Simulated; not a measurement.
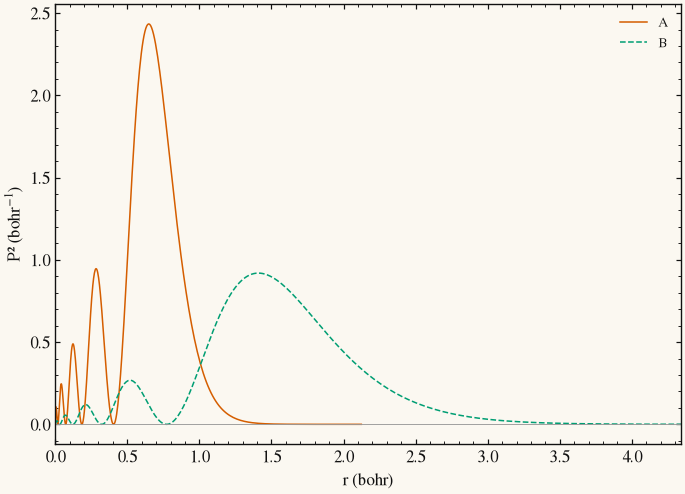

Two nuclei with the same 54 electrons, [Xe], were computed: La³⁺; Po³⁰⁺. Level of theory: scalar-relativistic Kohn-Sham, r2SCAN, spin-polarised, spherical densities, finite nucleus. Computed with the in-house radial solver.

The plot shows P² of the 5s down orbital in both runs (large components where relativistic).

Q: Which curve belongs to which run?

Answer: A is Po³⁰⁺ (⟨r⟩ = 0.650 bohr, eigenvalue −1003 eV); B is La³⁺ (⟨r⟩ = 1.55 bohr, eigenvalue −62.6 eV). The larger nuclear charge pulls the orbital in.

Run times: of two timed runs behind this, the shorter took 0.16 s of wall time and the longer 0.21 s, on one thread (processor not recorded).
